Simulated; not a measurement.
CH6BNSi (SMILES B[SiH2]N=C)

Input

```
crystal:
  periodic: [false, false, false]
  atoms:
    - {symbol: B, position_ang: [-1.809650, 0.616986, -0.808685]}
    - {symbol: Si, position_ang: [-0.103143, -0.419344, -0.626370]}
    - {symbol: N, position_ang: [1.129045, 0.465196, 0.241097]}
    - {symbol: C, position_ang: [1.662968, 0.072978, 1.309208]}
    - {symbol: H, position_ang: [-2.730421, 0.117195, -1.387362]}
    - {symbol: H, position_ang: [-1.959035, 1.718421, -0.371255]}
    - {symbol: H, position_ang: [0.433353, -0.684451, -1.992134]}
    - {symbol: H, position_ang: [-0.384811, -1.745189, 0.021404]}
    - {symbol: H, position_ang: [2.423253, 0.686462, 1.807168]}
    - {symbol: H, position_ang: [1.421340, -0.879353, 1.809830]}
basis:
  gaussian: {orbitals: def2-TZVPP}
hamiltonian: {xc: pbe0, dispersion: d4}
output: {orbitals: {seedname: orbitals}}
```

Launched as:

```sh
dft run in.yaml --threads 2 --pin off --events-out ev --progress --plain --max-ram 4352MiB
```

Geometry: PBE0-D4/def2-TZVP.

These are results of an electronic-structure code, RKS PBE0-D4/def2-TZVPP, not measurements.

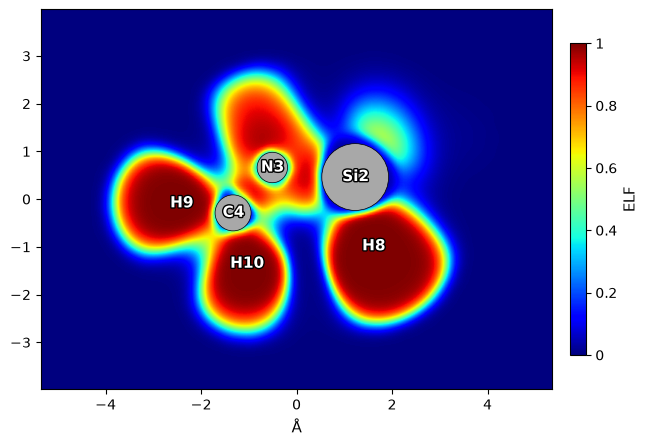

Figure 1. ELF on the plane of atoms N3, C4 and H9. Grey discs cover the atomic cores.

Read the bonding off the picture.

Answer. The section cuts through Si, N, C and H sites. C–N (1.26 Å): the ELF peaks at about 0.90 between the atoms (a short, multiple covalent bond). Si–N (1.75 Å): the ELF peaks at about 0.90 between the atoms; a shared but strongly polarised pair. C–H (1.10 Å): the ELF climbs to about 1 towards the hydrogen, as it does in any bond to H: a covalent bond by its length. Si–H (1.50 Å): the ELF climbs to about 1 towards the hydrogen. The ELF also peaks beside N3, away from the bonds: lone-pair regions.

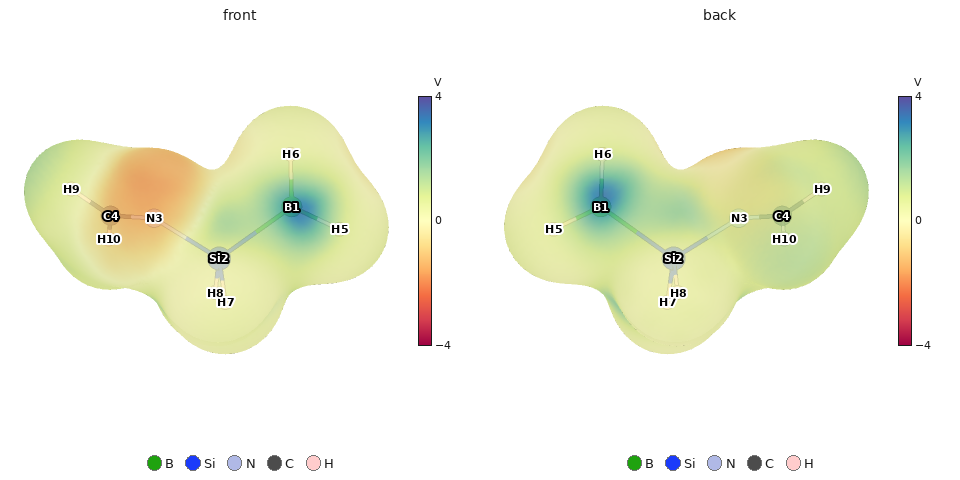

Figure 2. The electrostatic potential painted on the density surface at 0.004 e/bohr³, seen from the front and from behind; red is negative and blue positive.

Describe the electrostatic potential map.

Answer. The most negative region (about −1.8 V) lies over N3, the most positive (about +3.1 V) over B1. N3 is a likely acceptor of a hydrogen bond.

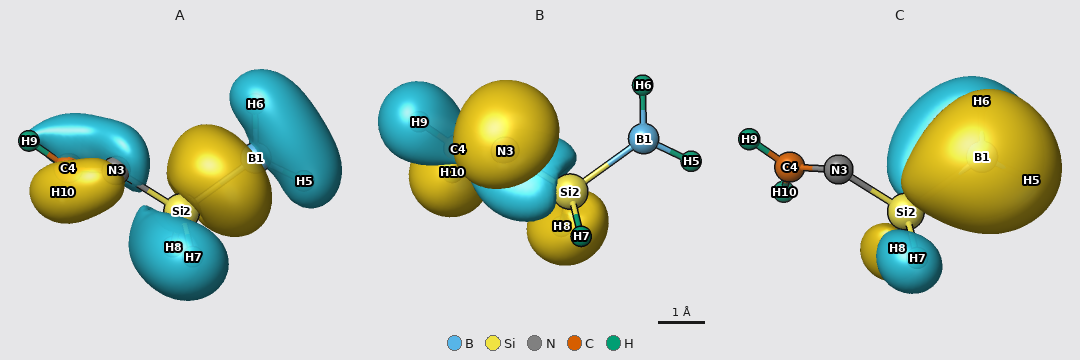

Figure 3. Three frontier orbitals at ±0.08 Å⁻³ᐟ² (yellow and cyan are the two phases), in no order.

Order the three orbitals by energy and name them.

Answer. A is the HOMO−1 (−8.19 eV). By Hirshfeld shares it lies mainly on B1 (about 30 %), Si2 (about 30 %), C4 (about 10 %), H7 (about 5 %) and N3 (about 5 %). B is the HOMO (−7.13 eV). By Hirshfeld shares it lies mainly on N3 (about 55 %), C4 (about 15 %), Si2 (about 10 %), H10 (about 10 %) and H9 (about 5 %). C is the LUMO (−2.43 eV). Its weight (Hirshfeld) is mainly on B1 (about 65 %), Si2 (about 15 %), H6 (about 5 %) and H5 (about 5 %).

What is the HOMO–LUMO gap?

Answer. 4.70 eV between the orbital energies.

Time and hardware: the PBE0-D4/def2-TZVPP single point behind this (10 atoms in its input) needed 2.7 s of wall time on 2 threads of AMD EPYC 7B13. The host was shared, so the time is rough. The program was a development build.
